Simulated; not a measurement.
This input was run:

```
crystal:
  lattice:
    - [3.9507827093, 0.0, 0.0]
    - [0.0, 3.9507827093, 0.0]
    - [0.0, 0.0, 26.857552772]
  atoms:
    - { symbol: C, position: [0.5, 0.5, 0.2878839272] }
    - { symbol: C, position: [0.0, 0.0, 0.3517138835] }
    - { symbol: La, position: [0.5, 0.5, 0.3769113522] }
    - { symbol: C, position: [0.0, 0.0, 0.3998442005] }
    - { symbol: C, position: [0.5, 0.5, 0.4759374564] }
    - { symbol: La, position: [0.0, 0.0, 0.5000014709] }
    - { symbol: C, position: [0.5, 0.5, 0.5240606004] }
    - { symbol: C, position: [0.0, 0.0, 0.6001575873] }
    - { symbol: La, position: [0.5, 0.5, 0.6230868865] }
    - { symbol: C, position: [0.0, 0.0, 0.6482877654] }
    - { symbol: C, position: [0.5, 0.5, 0.7121148697] }
basis:
  ecutwfc: 420
kpoints:
  mp_grid: { grid: [9, 9, 1] }
  band_path:
    path: [[0.5, 0, 0], [0, 0, 0], [0.5, 0.5, 0], [0.5, 0, 0]]
    npoints: 12
hamiltonian:
  xc: pbe
scf:
  occupations: { method: gaussian, width: 0.1 }
  n_extra_bands: 43
output:
  forces: true
  eigenvalues: true
  hubbard: { sites: [{ species: La, l: f }] }
  populations: true
  fatbands: true
  write_density: true
  write_potential: true
  elf: true
  volumetric_format: npy
efield:
  axis: 3
  dipole_correction: true
  ramp_width: 0.04
```

Launched with:
```bash
dft run input.yaml --threads 2 --pin off --max-ram 5632MiB --backend cpu --events-out ev --progress --plain --runs-dir out
```

What does the potential across the slab give for the work function?

The work function is 6.41 eV, the same on both faces. The two vacuum levels agree, so the slab has no net dipole along its normal. The outermost atoms are 11.4 Å apart, which leaves 15.5 Å of vacuum in a cell 26.9 Å high.

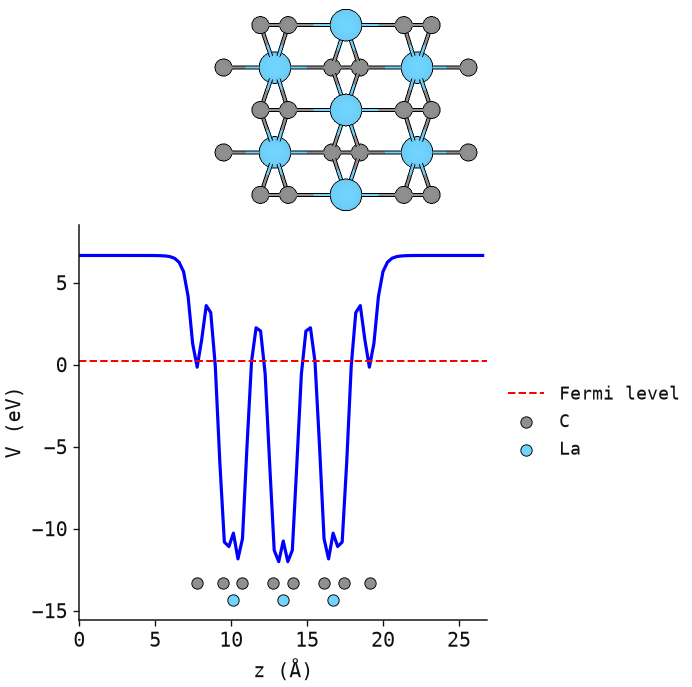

Plane-averaged electrostatic potential energy of an electron across the slab; circles at the bottom mark the heights of the atoms. The structure is drawn too.

The PBE single point behind this (11 atoms in its input) needed 2.2 min on 2 threads of Arm Neoverse V1, with a peak memory of 1.2 GiB. The host was shared with other jobs. The program was a development build.
